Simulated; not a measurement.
# Infrared and Raman lines of HfO₂

HfO₂ (space group P3̄m1, No. 164), a = 3.219 Å and c = 5.219 Å. Zone-centre modes computed with PBEsol by linear response, at the computed lattice constants. Each line is drawn with a width of 10 cm⁻¹, chosen for the plot; the lines are those of transverse modes, and the longitudinal ones of polar modes lie higher.

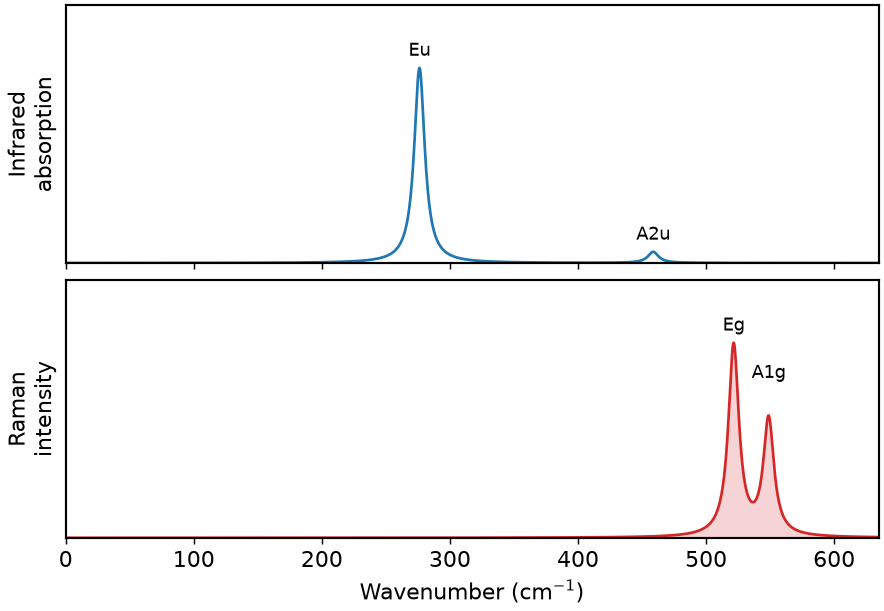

The primitive cell has three atoms, so there are 6 optical modes at the zone centre; they fall on four frequencies. The strongest infrared line is the Eu one at 276.2 cm⁻¹. The strongest Raman line is the Eg one at 521.5 cm⁻¹. The crystal has a centre of inversion, so no mode shows in both spectra.

The structure was drawn up for calculations; no measured crystal of this kind stands behind it.

Run time: 4.6 min on 4 threads of Arm Neoverse V2, shared host (DFPT phonons and Raman tensors, PBEsol, HfO2, 3 atoms, k-mesh 9×9×4, cutoff 420 eV).
